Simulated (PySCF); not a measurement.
# C$_{6}$H$_{4}$ClNO$_{2}$: NMR shielding calculation

- system: C$_{6}$H$_{4}$ClNO$_{2}$, SMILES O=[N+]([O-])c1ccccc1Cl
- method: GIAO PBE0/pcSseg-1 NMR shielding, non-relativistic, gas phase (PySCF 2.14.0)

The geometry comes from this level: PBE0-D3(BJ)/def2-SVP. Figures and captions count atoms from 1; the log counts them from 0 in places.

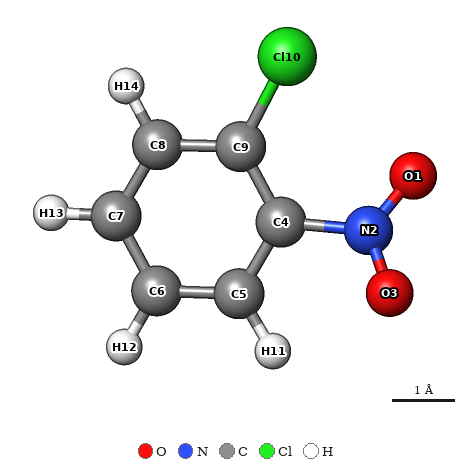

Fig. 1: The structure as given in the input (ball-and-stick view, seen at a tilt; atoms are numbered from 1 in the order of the input). Bond lengths as drawn: C–C 1.39 to 1.40 Å, C–Cl 1.72 Å, C–H 1.09 Å, C–N 1.47 Å and N–O 1.21 Å.

The input:
```
{"job": {"kind": "nmr", "xc": "PBE0", "basis": "pcSseg-1"}, "charge": 0, "multiplicity": 1}
O      3.968025     0.488948    -1.110365
N      3.220803    -0.282527    -0.559562
O      3.526550    -1.366955    -0.114124
C      1.807202     0.097334    -0.448226
C      0.875765    -0.935482    -0.535448
C     -0.483164    -0.656661    -0.481178
C     -0.906188     0.661832    -0.313274
C      0.023312     1.689776    -0.197906
C      1.393164     1.424345    -0.270826
Cl     2.483999     2.738656    -0.073959
H      1.250720    -1.953604    -0.645775
H     -1.209462    -1.466971    -0.565463
H     -1.971764     0.895990    -0.263340
H     -0.296360     2.721601    -0.045142
```

The first line tells a small driver script what to run in PySCF; the rest is the geometry in Å.

Hardware: 1 CPU thread, shared host.

Launch command:
```bash
OMP_NUM_THREADS=1 python <driver script> task.json out
```

Log:
```
coarse grid: 13856 points
cycle   1  E = -895.3000155934  dE =  2.283e+00  |g| = 1.187e+00  |ddm| = 4.123e+00
cycle   2  E = -894.6692878618  dE =  6.307e-01  |g| = 2.283e+00  |ddm| = 2.610e+00
cycle   3  E = -895.5540046567  dE = -8.847e-01  |g| = 1.515e-01  |ddm| = 1.883e+00
cycle   4  E = -895.5547273985  dE = -7.227e-04  |g| = 1.360e-01  |ddm| = 2.903e-01
cycle   5  E = -895.5595004674  dE = -4.773e-03  |g| = 2.745e-02  |ddm| = 1.596e-01
cycle   6  E = -895.5596318317  dE = -1.314e-04  |g| = 1.287e-02  |ddm| = 2.749e-02
cycle   7  E = -895.5596599647  dE = -2.813e-05  |g| = 4.927e-03  |ddm| = 1.197e-02
cycle   8  E = -895.5596645418  dE = -4.577e-06  |g| = 1.281e-03  |ddm| = 4.315e-03
final grid: 133896 points
cycle   9  E = -895.6374049061  dE = -1.690e-05  |g| = 1.389e-02  |ddm| = 4.843e-02
cycle  10  E = -895.6373404987  dE =  6.441e-05  |g| = 2.353e-02  |ddm| = 3.113e-02
cycle  11  E = -895.6374396991  dE = -9.920e-05  |g| = 2.662e-03  |ddm| = 1.972e-02
cycle  12  E = -895.6374409293  dE = -1.230e-06  |g| = 1.121e-03  |ddm| = 2.689e-03
cycle  13  E = -895.6374411510  dE = -2.217e-07  |g| = 3.588e-04  |ddm| = 9.759e-04
cycle  14  E = -895.6374411762  dE = -2.525e-08  |g| = 7.850e-05  |ddm| = 3.455e-04
cycle  15  E = -895.6374411776  dE = -1.400e-09  |g| = 3.154e-05  |ddm| = 1.113e-04
cycle  16  E = -895.6374411779  dE = -2.392e-10  |g| = 8.305e-06  |ddm| = 3.920e-05
```

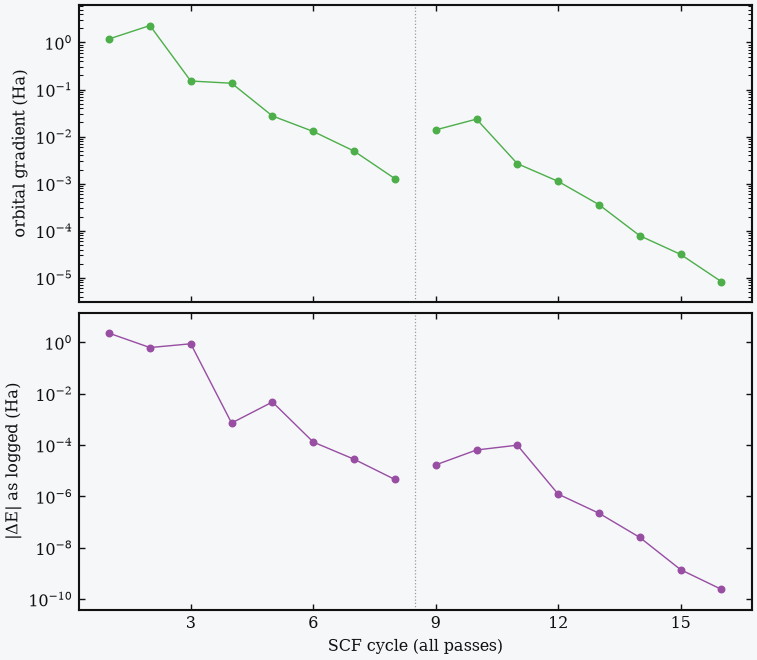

Fig. 2: Convergence of the self-consistent field: orbital gradient and size of the energy change against the SCF cycle. The dotted line marks the change from a coarse to the final integration grid. The first 8 cycles use a coarse grid, the final grid takes over at cycle 9, and the field converges after 16 cycles in all.

```
converged SCF energy = -895.6374411779

GIAO shielding tensors (ppm)
atom      isotropic    diamagn.    paramagn.     s11        s22        s33       span
  0 O     -333.506     393.809    -727.314   -726.554   -456.796    182.833    909.386
  1 N     -129.540     311.123    -440.662   -274.622   -161.719     47.722    322.344
  2 O     -312.337     396.995    -709.332   -655.803   -439.896    158.688    814.491
  3 C       31.502     255.262    -223.761    -39.997     23.552    110.950    150.946
  4 C       50.613     254.147    -203.534    -43.298     26.216    168.921    212.219
  5 C       52.782     253.931    -201.149    -51.557     34.446    175.456    227.014
  6 C       45.831     254.064    -208.233    -64.368     29.406    172.455    236.823
  7 C       46.421     251.602    -205.181    -51.196     38.819    151.640    202.837
  8 C       43.621     251.378    -207.756    -34.040     31.675    133.229    167.269
  9 Cl     703.246    1143.850    -440.604    502.071    676.045    931.622    429.551
 10 H       23.057      29.642      -6.585     19.332     23.356     26.482      7.150
 11 H       23.840      30.783      -6.943     20.540     24.738     26.242      5.702
 12 H       23.680      30.356      -6.676     20.405     24.191     26.444      6.040
 13 H       23.646      29.819      -6.172     19.293     22.988     28.658      9.365
```

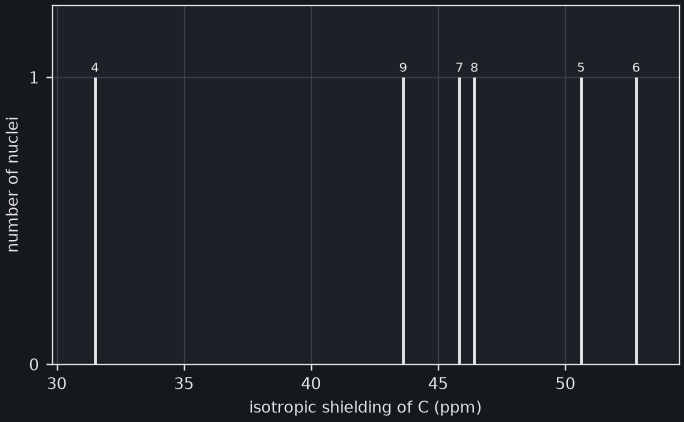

Fig. 3: Isotropic shieldings of the carbon nuclei in this fixed geometry, labelled by atom number; shielding grows to the right, so chemical shift grows to the left. The least shielded is C4 (31.5 ppm), the most shielded C6 (52.8 ppm).

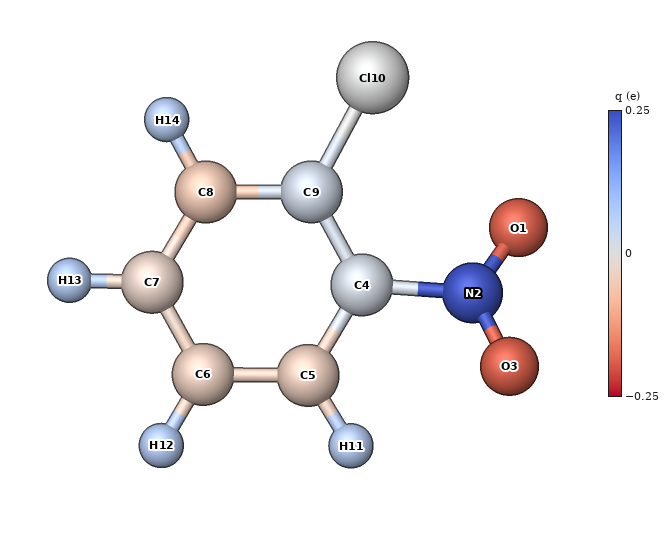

Fig. 4: Hirshfeld charges, as the colour of each atom (ball-and-stick view, seen on its broad side; atoms are numbered from 1 in the order of the input). By element: O −0.18, N +0.24, C −0.05 to +0.02, Cl 0.00 and H +0.06 e.

Summary:

```json
{"quantity": "outcome", "value": "converged"}
{"quantity": "total energy", "value": "−895.637441 hartree"}
{"quantity": "HOMO", "value": "−7.89 eV"}
{"quantity": "LUMO", "value": "−2.50 eV"}
{"quantity": "dipole moment", "value": "4.90 D"}
{"quantity": "isotropic shielding, O", "value": "−333.5 to −312.3 ppm"}
{"quantity": "isotropic shielding, N", "value": "−129.5 ppm"}
{"quantity": "isotropic shielding, C", "value": "31.5 to 52.8 ppm"}
{"quantity": "isotropic shielding, Cl", "value": "703.2 ppm"}
{"quantity": "isotropic shielding, H", "value": "23.1 to 23.8 ppm"}
{"quantity": "wall time", "value": "32 s"}
{"quantity": "peak memory", "value": "1.1 GiB"}
```

Hardware: one thread of Arm Neoverse V1. The machine was shared with other jobs.
